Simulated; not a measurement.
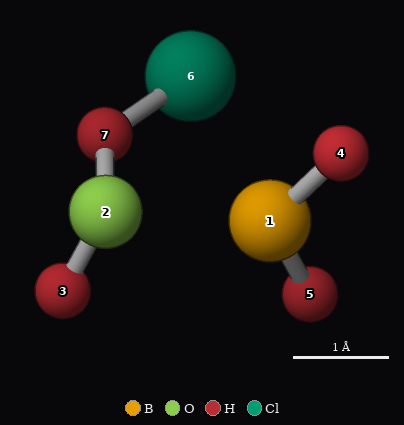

*The input geometry (ball-and-stick view, seen at a tilt; atoms are numbered from 1 in the order of the input).*

Bond lengths as drawn: B–H 1.19 Å, Cl–H 1.36 Å and H–O 1.01 to 1.12 Å.

Run report: BH₄ClO, geometry relaxation

BH₄ClO, computed with RKS PBE-D4/def2-SVP.

The input holds or restrains some coordinates. It belongs to a series of runs on one base structure; here: pulled along the bonds that form and break, towards end A. Figures and captions count atoms from 1; the log counts them from 0 in places.

The input:
```yaml
crystal:
  periodic: [false, false, false]
  atoms:
    - { symbol: B, position_ang: [0.0, 0.0, 0.0] }
    - { symbol: O, position_ang: [0.0, 0.0, 1.76] }
    - { symbol: H, position_ang: [-0.9095, -0.2814, 2.0971] }
    - { symbol: H, position_ang: [1.0305, 0.0, -0.595] }
    - { symbol: H, position_ang: [-1.0305, 0.0, -0.595] }
    - { symbol: Cl, position_ang: [0.0968, 2.0475, 0.6811] }
    - { symbol: H, position_ang: [0.0529, 1.1186, 1.6763] }
basis:
  gaussian: { orbitals: def2-SVP }
hamiltonian:
  xc: pbe
  dispersion: d4
relax:
  f_tol: 0.15
  max_steps: 25
  restrain:
    - { distance: [0, 5], at: 3.06, k: 30.0 }
    - { distance: [6, 1], at: 2.21, k: 30.0 }
    - { distance: [0, 1], at: 1.41, k: 30.0 }
    - { distance: [6, 5], at: 1.37, k: 30.0 }
```

Machine: 1 thread of Arm Neoverse V1, 24 GiB of memory available, shared host.

Run as:
```bash
dft run input.yaml --threads 1 --pin off --max-ram 2048MiB --backend cpu --events-out ev --progress --plain --runs-dir out
```

Output:
```
The last accepted step is kept in [file] (removed where the run ends without a failure and the disk answers)
Engine: dft, aarch64-unknown-linux-gnu
Functional definition: PBE
  parameter kappa = 0.804
  parameter beta = 0.06672455060314922
  exchange = pbe_x(kappa = kappa, mu = beta*pi^2/3)
  correlation = pbe_c(beta = beta)
724 factors; their error is unknown
mean field evaluation 1: about -15291.3546 eV, gradient 4.5e1 eV
mean field evaluation 2: about -15279.4147 eV, gradient 9.1e1 eV
mean field evaluation 4: about -15295.2868 eV, gradient 3.6e0 eV
mean field evaluation 8: about -15295.3007 eV, gradient 9.4e-2 eV
mean field -15295.30068722 eV, -562.0919327283 hartree, gradient 4.3e-5 eV, S^2 0.000000; 0 other end points of the search recorded, 0 dependent functions left out
the calculation of the forces begins
reference -15295.30071478 eV, -562.0919337410 hartree; 17, 17 occupied and 49, 49 virtual orbitals, 724 factors
relax step   1: F+E_penalty+E_count = -15295.39792393 eV  Δ(F+E_penalty+E_count) = +0.000e0 eV  max|allowed force component| = 4.626e0 eV/Å  E_restraint = 31.71331349 eV  max|allowed force component, restraints' pulls added| = 3.711e1 eV/Å  Δτ_max = 0.0000 Å  (24 SCF iters, accepted)
  distance B 0 - Cl 5 = 2.1600 Å
  distance H 6 - O 1 = 1.1230 Å
  distance B 0 - O 1 = 1.7600 Å
  distance H 6 - Cl 5 = 1.3621 Å
these checks for a lower state are left out or cut short: starts, cluster_reference, orbital_swaps, neighbouring_geometries, increment
724 factors; their error is unknown
mean field evaluation 16: about -15294.9520 eV, gradient 1.6e1 eV
mean field -15295.93328104 eV, -562.1151801222 hartree, gradient 7.8e-6 eV, S^2 0.000000; 0 other end points of the search recorded, 0 dependent functions left out
[... from here on the field's lines of each further geometry are left out, up to the last ...]
relax step   2: F+E_penalty+E_count = -15296.02783705 eV  Δ(F+E_penalty+E_count) = -6.299e-1 eV  max|allowed force component| = 2.763e0 eV/Å  E_restraint = 15.76071106 eV  max|allowed force component, restraints' pulls added| = 2.482e1 eV/Å  Δτ_max = 0.1949 Å  (31 SCF iters, accepted)
relax step   3: F+E_penalty+E_count = -15296.43292448 eV  Δ(F+E_penalty+E_count) = -4.051e-1 eV  max|allowed force component| = 2.284e0 eV/Å  E_restraint = 4.93996452 eV  max|allowed force component, restraints' pulls added| = 1.372e1 eV/Å  Δτ_max = 0.1950 Å  (31 SCF iters, accepted)
relax step   4: F+E_penalty+E_count = -15296.80421429 eV  Δ(F+E_penalty+E_count) = -3.713e-1 eV  max|allowed force component| = 1.919e0 eV/Å  E_restraint = 0.32918442 eV  max|allowed force component, restraints' pulls added| = 3.702e0 eV/Å  Δτ_max = 0.1937 Å  (31 SCF iters, accepted)
relax step   5: F+E_penalty+E_count = -15297.20849290 eV  Δ(F+E_penalty+E_count) = -4.043e-1 eV  max|allowed force component| = 8.054e-1 eV/Å  E_restraint = 0.03452418 eV  max|allowed force component, restraints' pulls added| = 1.103e0 eV/Å  Δτ_max = 0.1946 Å  (28 SCF iters, accepted)
relax step   6: F+E_penalty+E_count = -15297.21058086 eV  Δ(F+E_penalty+E_count) = -2.088e-3 eV  max|allowed force component| = 1.160e0 eV/Å  E_restraint = 0.01080278 eV  max|allowed force component, restraints' pulls added| = 1.168e0 eV/Å  Δτ_max = 0.1931 Å  (32 SCF iters, accepted)
relax step   7: F+E_penalty+E_count = -15297.26902774 eV  Δ(F+E_penalty+E_count) = -5.845e-2 eV  max|allowed force component| = 8.457e-1 eV/Å  E_restraint = 0.02573109 eV  max|allowed force component, restraints' pulls added| = 4.587e-1 eV/Å  Δτ_max = 0.1999 Å  (28 SCF iters, accepted)
relax step   8: F+E_penalty+E_count = -15297.25083971 eV  Δ(F+E_penalty+E_count) = +1.819e-2 eV  max|allowed force component| = 8.745e-1 eV/Å  E_restraint = 0.02527653 eV  max|allowed force component, restraints' pulls added| = 8.377e-1 eV/Å  Δτ_max = 0.1725 Å  (26 SCF iters, rejected (line search))
relax step   9: F+E_penalty+E_count = -15297.27881097 eV  Δ(F+E_penalty+E_count) = -9.783e-3 eV  max|allowed force component| = 7.998e-1 eV/Å  E_restraint = 0.01610419 eV  max|allowed force component, restraints' pulls added| = 4.154e-1 eV/Å  Δτ_max = 0.0832 Å  (26 SCF iters, accepted)
relax step  10: F+E_penalty+E_count = -15297.28627696 eV  Δ(F+E_penalty+E_count) = -7.466e-3 eV  max|allowed force component| = 7.257e-1 eV/Å  E_restraint = 0.02280851 eV  max|allowed force component, restraints' pulls added| = 1.037e-1 eV/Å  Δτ_max = 0.1000 Å  (27 SCF iters, accepted)
relax step  11: F+E_penalty+E_count = -15297.25928260 eV  Δ(F+E_penalty+E_count) = +2.699e-2 eV  max|allowed force component| = 1.041e0 eV/Å  E_restraint = 0.00888657 eV  max|allowed force component, restraints' pulls added| = 9.420e-1 eV/Å  Δτ_max = 0.1455 Å  (29 SCF iters, rejected (line search))
relax step  12: F+E_penalty+E_count = -15297.28428607 eV  Δ(F+E_penalty+E_count) = +1.991e-3 eV  max|allowed force component| = 7.768e-1 eV/Å  E_restraint = 0.01868408 eV  max|allowed force component, restraints' pulls added| = 2.535e-1 eV/Å  Δτ_max = 0.0708 Å  (27 SCF iters, accepted)
the calculation of the forces begins
reference -15297.20545271 eV, -562.1619315689 hartree; 17, 17 occupied and 49, 49 virtual orbitals, 724 factors
relax step  13: F+E_penalty+E_count = -15297.28938323 eV  Δ(F+E_penalty+E_count) = -5.097e-3 eV  max|allowed force component| = 6.978e-1 eV/Å  E_restraint = 0.02295991 eV  max|allowed force component, restraints' pulls added| = 1.106e-2 eV/Å  Δτ_max = 0.0130 Å  (27 SCF iters, accepted)
```

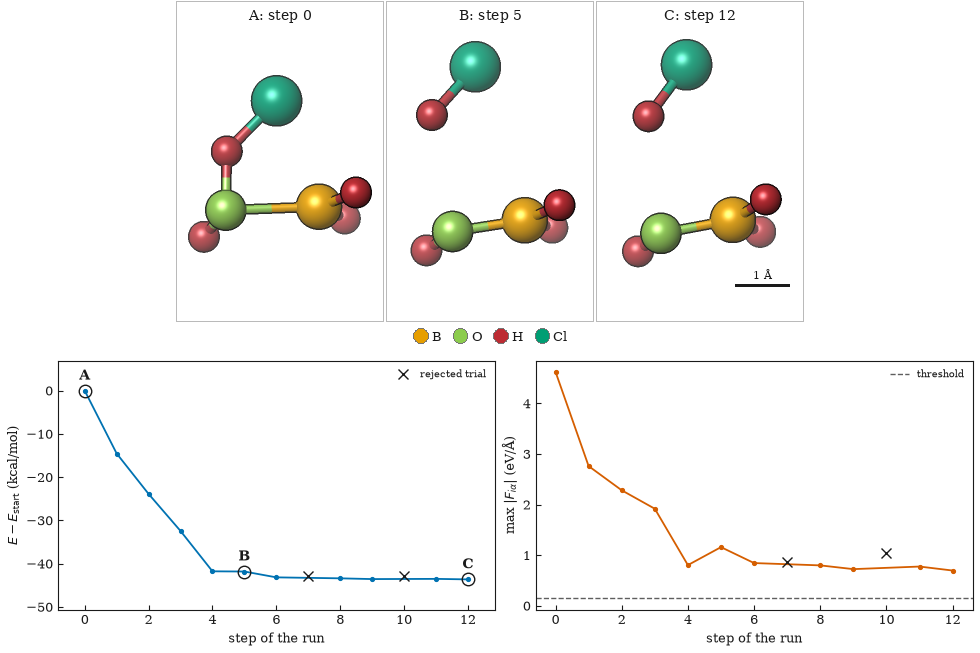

*Frames of the restrained relaxation (ball-and-stick view, seen at a tilt) above the curves, on which the letters mark them (the first geometry is step 0 here and step 1 in the log).*

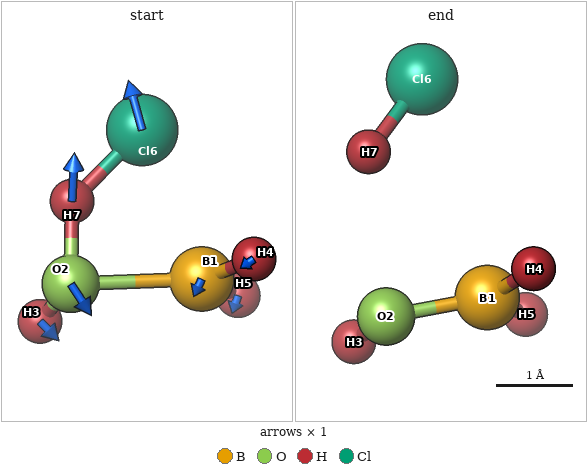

*Before (left) and after (right) the restrained relaxation, at one scale (ball-and-stick view, seen at a tilt). The blue arrows give the displacements, at true length.*

The largest move after the best rigid fit is that of Cl6, 0.71 Å. By element the largest moves are Cl 0.71 Å, H 0.69 Å, O 0.52 Å, B 0.27 Å. Among the contacts that change: O2–H7 1.123 → 2.208 Å, B1–O2 1.760 → 1.387 Å, O2–H3 1.010 → 0.975 Å, B1–H5 1.190 → 1.218 Å. Bonds break: O2–H7 (1.12 → 2.21 Å). Among the angles that change: O2–B1–H4 120.0° → 115.7°, H4–B1–H5 120.0° → 123.7°, B1–O2–H3 109.5° → 111.6°. After 12 geometry steps the energy has fallen by 43.6 kcal/mol. The largest force component goes from 4.6 to 0.7 eV/Å. The line search rejected the trial steps at points 7, 10 (counted from 0) and went back. (Atoms are counted from 1 in the order of the input.)

```
  distance B 0 - Cl 5 = 3.0629 Å
  distance H 6 - O 1 = 2.2085 Å
  distance B 0 - O 1 = 1.3875 Å
  distance H 6 - Cl 5 = 1.3382 Å
724 factors; their error is unknown
mean field -15297.20542301 eV, -562.1619304774 hartree, gradient 2.6e-5 eV, S^2 0.000000; 1 other end points of the search recorded, 0 dependent functions left out
the calculation of the forces begins
reference -15297.20545271 eV, -562.1619315689 hartree; 17, 17 occupied and 49, 49 virtual orbitals, 724 factors
Total energy: -15297.28941293 eV, -562.1650170500 hartree
Atom 0 at    -0.070816    -0.226679     0.118240 Å, force    -0.015296    -0.198707     0.636408 eV/Å
Atom 1 at    -0.070613    -0.441116     1.489027 Å, force     0.012948     0.150651    -0.664595 eV/Å
Atom 2 at    -0.973896    -0.572245     1.832598 Å, force    -0.001684     0.000958    -0.000672 eV/Å
Atom 3 at     1.020314    -0.094894    -0.394018 Å, force     0.007617    -0.005314    -0.001471 eV/Å
Atom 4 at    -1.114548    -0.244180    -0.510119 Å, force     0.001323    -0.003919     0.004146 eV/Å
Atom 5 at     0.083528     2.745961     0.840088 Å, force     0.208334    -0.641505     0.607790 eV/Å
Atom 6 at     0.366231     1.717853     1.648684 Å, force    -0.213242     0.697836    -0.581608 eV/Å
Dipole moment:    -0.256683    -0.210325     0.297691 e Å
```

Trajectory as extended XYZ (Å, eV, eV/Å), 13 frames, from step=1 to step=13:
```
7
Properties=species:S:1:pos:R:3:forces:R:3 step=1 energy=-15295.39792
B     0.0000    0.0000    0.0000    0.0601   2.7208   2.2942
O     0.0000    0.0000    1.7600   -1.3119  -4.6259  -0.4430
H    -0.9095   -0.2814    2.0971    1.2269   0.2097  -0.4801
H     1.0305    0.0000   -0.5950    0.6501  -0.8921   0.3149
H    -1.0305    0.0000   -0.5950   -0.7188  -0.6986   0.2522
Cl    0.0968    2.0475    0.6811    0.2373   4.4695  -3.9422
H     0.0529    1.1186    1.6763   -0.1437  -1.1834   2.0041
7
Properties=species:S:1:pos:R:3:forces:R:3 step=2 energy=-15296.02784
B    -0.0061   -0.1276    0.0303   -0.2273   1.9598   2.7627
O    -0.0124   -0.1611    1.6931   -0.3508  -1.1495  -2.2582
H    -0.9111   -0.2953    2.0954    0.5391  -0.1695  -0.7323
H     1.0323   -0.0125   -0.5869    0.2377  -0.7517   0.6287
H    -1.0356   -0.0100   -0.5890   -0.3926  -0.6753   0.3110
Cl    0.1065    2.2403    0.7077    0.0113   1.2212  -0.5996
H     0.0666    1.2509    1.6738    0.1826  -0.4351  -0.1123
7
Properties=species:S:1:pos:R:3:forces:R:3 step=3 energy=-15296.43292
B    -0.0178   -0.2536    0.0735   -0.2757   1.7944   2.2844
O    -0.0195   -0.3318    1.5991   -0.7241  -0.3791  -2.1766
H    -0.9094   -0.2987    2.0813    1.1042  -0.3611  -1.3377
H     1.0284   -0.0210   -0.5732   -0.2535  -0.9332   0.9591
H    -1.0363   -0.0188   -0.5826   -0.0538  -0.7884   0.4930
Cl    0.1117    2.3875    0.7396   -0.0554   0.1667   0.5576
H     0.0830    1.4210    1.6868    0.2582   0.5005  -0.7798
7
Properties=species:S:1:pos:R:3:forces:R:3 step=4 energy=-15296.80421
B    -0.0380   -0.3417    0.1083   -0.1377   1.9193  -0.1258
O    -0.0374   -0.4910    1.4902   -0.6700   0.1720   0.2361
H    -0.8789   -0.3104    2.0268    1.0662  -0.7170  -1.4351
H     1.0150   -0.0610   -0.5368   -0.3537  -1.0571   0.8816
H    -1.0389   -0.0508   -0.5671   -0.0452  -0.7040   0.4833
Cl    0.1159    2.5343    0.7763   -0.0514  -0.1760   0.6271
H     0.1025    1.6053    1.7267    0.1917   0.5626  -0.6672
7
Properties=species:S:1:pos:R:3:forces:R:3 step=5 energy=-15297.20849
B    -0.0499   -0.2190    0.1017   -0.2083  -0.4758   0.0812
O    -0.0289   -0.4890    1.4562   -0.4087   0.4467   0.1804
H    -0.8927   -0.4550    1.9469    0.5885  -0.1972  -0.7942
H     1.0236   -0.2190   -0.4821   -0.0481   0.0296   0.2801
H    -1.0876   -0.1470   -0.5464    0.0033   0.1259   0.2622
Cl    0.1097    2.7182    0.8397    0.0208  -0.7346   0.7383
H     0.1659    1.6954    1.7085    0.0525   0.8054  -0.7479
7
Properties=species:S:1:pos:R:3:forces:R:3 step=6 energy=-15297.21058
B    -0.0587   -0.2462    0.0900   -0.1074  -0.0291   0.5478
O    -0.0459   -0.4068    1.4665   -0.9151  -0.2843  -0.0565
H    -0.9507   -0.5424    1.8764    1.0180   0.2901  -0.6612
H     1.0302   -0.2327   -0.4541   -0.0308   0.0537   0.1034
H    -1.1018   -0.1737   -0.5423    0.0204  -0.1082   0.1040
Cl    0.0250    2.7255    0.8353    0.3984  -1.0099   1.1229
H     0.3421    1.7610    1.7526   -0.3836   1.0877  -1.1604
7
Properties=species:S:1:pos:R:3:forces:R:3 step=7 energy=-15297.26903
B    -0.0878   -0.2198    0.1188    0.2280  -0.4868   0.4058
O    -0.0769   -0.4546    1.4862    0.3144   0.5140  -0.8457
H    -0.9769   -0.5083    1.8320   -0.4587  -0.2303   0.2183
H     1.0070   -0.0460   -0.3865   -0.1000  -0.0168   0.0280
H    -1.1122   -0.3295   -0.5419    0.0257   0.1725   0.1617
Cl    0.0871    2.7439    0.8726    0.2002  -0.6114   0.5381
H     0.3998    1.6991    1.6433   -0.2096   0.6587  -0.5061
7
Properties=species:S:1:pos:R:3:forces:R:3 step=8 energy=-15297.25084 accepted=F
B    -0.0313   -0.2146    0.1411   -0.8745  -0.2480   0.7586
O    -0.0899   -0.4563    1.5076    0.5619   0.1086  -0.6410
H    -1.0049   -0.6339    1.7900   -0.0064   0.0979   0.0095
H     1.0332   -0.0776   -0.4092    0.1720  -0.0070   0.1318
H    -1.1158   -0.2085   -0.4190    0.1560   0.0003  -0.3313
Cl    0.1035    2.7728    0.8256    0.1805  -0.6554   0.5400
H     0.3453    1.7029    1.5884   -0.1895   0.7037  -0.4676
7
Properties=species:S:1:pos:R:3:forces:R:3 step=9 energy=-15297.27881
B    -0.0686   -0.2232    0.1192   -0.1132  -0.2163   0.6538
O    -0.0685   -0.4335    1.4934   -0.1988   0.1044  -0.6660
H    -0.9778   -0.5912    1.8251    0.2446   0.0625  -0.0656
H     1.0160   -0.0805   -0.4048    0.0000  -0.0038   0.0398
H    -1.1207   -0.2605   -0.5011    0.0745   0.0037   0.0158
Cl    0.1162    2.7495    0.8264    0.1864  -0.7503   0.7254
H     0.3436    1.7242    1.6663   -0.1935   0.7998  -0.7031
7
Properties=species:S:1:pos:R:3:forces:R:3 step=10 energy=-15297.28628
B    -0.0737   -0.2276    0.1126   -0.0720  -0.2159   0.7257
O    -0.0891   -0.4189    1.4874    0.1237   0.0875  -0.7084
H    -0.9886   -0.5641    1.8332   -0.0358   0.0352  -0.0329
H     1.0253   -0.0951   -0.3859   -0.0232   0.0124   0.0020
H    -1.1112   -0.2686   -0.5261    0.0254   0.0018  -0.0091
Cl    0.0387    2.7395    0.8676    0.3105  -0.6181   0.5659
H     0.4388    1.7196    1.6358   -0.3285   0.6970  -0.5433
7
Properties=species:S:1:pos:R:3:forces:R:3 step=11 energy=-15297.25928 accepted=F
B    -0.0700   -0.2292    0.1152   -0.0249  -0.1470   0.6311
O    -0.0593   -0.4485    1.4862   -0.0150   0.1798  -0.6537
H    -0.9612   -0.5815    1.8335    0.0147  -0.0203  -0.0093
H     1.0150   -0.0846   -0.4080   -0.0125  -0.0387   0.0127
H    -1.1234   -0.2459   -0.4999    0.0340  -0.0122   0.0053
Cl    0.1359    2.7494    0.8090    0.1660  -1.0028   0.9827
H     0.3032    1.7252    1.6885   -0.1623   1.0413  -0.9689
7
Properties=species:S:1:pos:R:3:forces:R:3 step=12 energy=-15297.28429
B    -0.0722   -0.2243    0.1157   -0.0228  -0.2472   0.6408
O    -0.0729   -0.4354    1.4873    0.0093   0.1564  -0.6520
H    -0.9750   -0.5715    1.8334    0.0170   0.0086  -0.0228
H     1.0198   -0.0943   -0.3964   -0.0063   0.0116   0.0059
H    -1.1154   -0.2566   -0.5139    0.0100   0.0173   0.0063
Cl    0.0848    2.7473    0.8415    0.2343  -0.7235   0.6774
H     0.3712    1.7194    1.6569   -0.2416   0.7768  -0.6556
7
Properties=species:S:1:pos:R:3:forces:R:3 step=13 energy=-15297.28938
B    -0.0708   -0.2267    0.1182   -0.0153  -0.1987   0.6364
O    -0.0706   -0.4411    1.4890    0.0129   0.1507  -0.6646
H    -0.9739   -0.5722    1.8326   -0.0017   0.0010  -0.0007
H     1.0203   -0.0949   -0.3940    0.0076  -0.0053  -0.0015
H    -1.1145   -0.2442   -0.5101    0.0013  -0.0039   0.0041
Cl    0.0835    2.7460    0.8401    0.2083  -0.6415   0.6078
H     0.3662    1.7179    1.6487   -0.2132   0.6978  -0.5816
```

Results in brief:

- outcome: converged under the restraints of the input
- total energy: −15297.2894 eV
- mean-field energy: −15297.2055 eV
- largest force (length of the vector) at the end, held atoms and coordinates included: 0.933 eV/Å
- wall time: 21 s
- peak memory: 0.13 GiB
